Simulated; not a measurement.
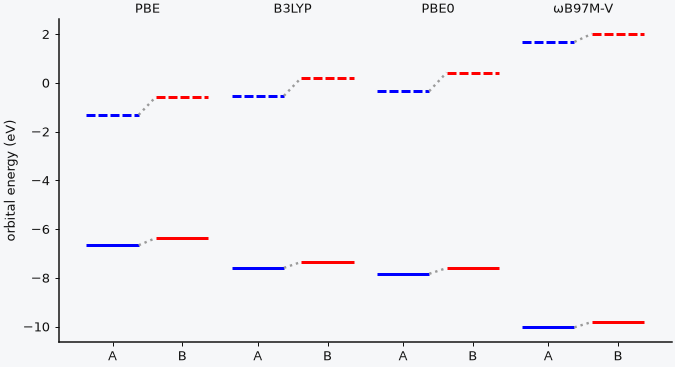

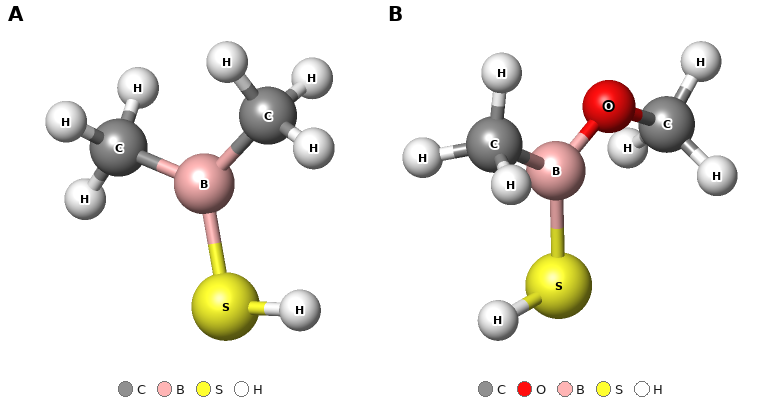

One change: A, C₂H₇BS (SMILES CB(C)S), becomes B, C₂H₇BOS (SMILES COB(C)S). CH₃ on B is replaced by CH₃O (bound through O). HOMO (solid) and LUMO (dashed) computed in def2-TZVPP at PBE0-D4/def2-TZVP geometries, both minima by their frequencies, gas phase. Empty levels above zero depend strongly on the basis.

What does the change do to HOMO and LUMO?

Answer. PBE: the HOMO rises by 0.30 eV, the LUMO rises by 0.75 eV, and the separation goes from 5.35 to 5.80 eV. B3LYP: the HOMO rises by 0.24 eV, the LUMO rises by 0.74 eV, and the separation goes from 7.06 to 7.56 eV. PBE0: the HOMO rises by 0.23 eV, the LUMO rises by 0.76 eV, and the separation goes from 7.49 to 8.02 eV. ωB97M-V: the HOMO rises by 0.22 eV, the LUMO rises by 0.33 eV, and the separation goes from 11.71 to 11.82 eV.

Do the functionals agree on the effect?

Answer. They agree on the direction for both levels; the HOMO shift lies between 0.22 and 0.30 eV and the LUMO shift between 0.33 and 0.76 eV, while the separations themselves differ by up to 6.4 eV between functionals.

Caveats: one conformer of each flexible molecule.
